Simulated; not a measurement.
# Electron bands of GaS

A single layer of GaS with a hexagonal cell, 4.6 Å from its lowest to its highest nuclei, with a = 3.592 Å in the plane. These bands were taken from a PBE calculation by the program (a plane-wave cutoff of 420 eV and 6 × 6 × 1 k-points). Dots are the computed points. Zero is the top of the valence band.

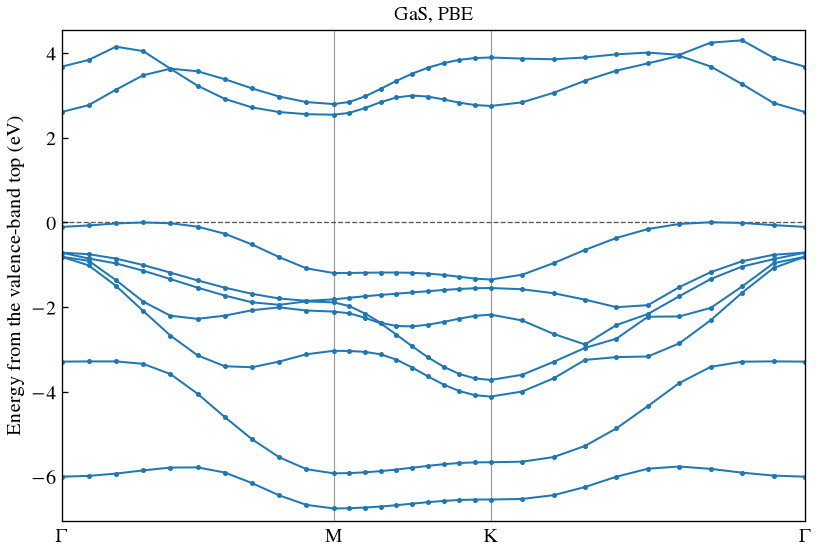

Along this path the valence-band top lies between Γ and K (about 30 % of the way from Γ) and the conduction-band bottom at M. The gap between them is 2.54 eV and indirect; the smallest vertical gap is 2.71 eV, at Γ. Another maximum, between Γ and M (about 30 % of the way from Γ), lies only 5 meV lower. The top valence bands (7 of them) reach down to −6.8 eV. Gaps from PBE tend to fall short of measured ones, often by a third or more.

| point | highest filled (eV) | lowest empty (eV) | difference (eV) |
| --- | --- | --- | --- |
| Γ | −0.11 | 2.60 | 2.71 |
| M | −1.20 | 2.54 | 3.74 |
| K | −1.35 | 2.75 | 4.10 |

Cost of the run (SCF and bands, PBE, GaS, 4 atoms, k-mesh 6×6×1, cutoff 420 eV): 6.7 s of wall time on 1 × NVIDIA H100 80GB HBM3 (shared by up to 6 runs) with 3 threads of AMD EPYC 7R13 (Zen 3), shared host.
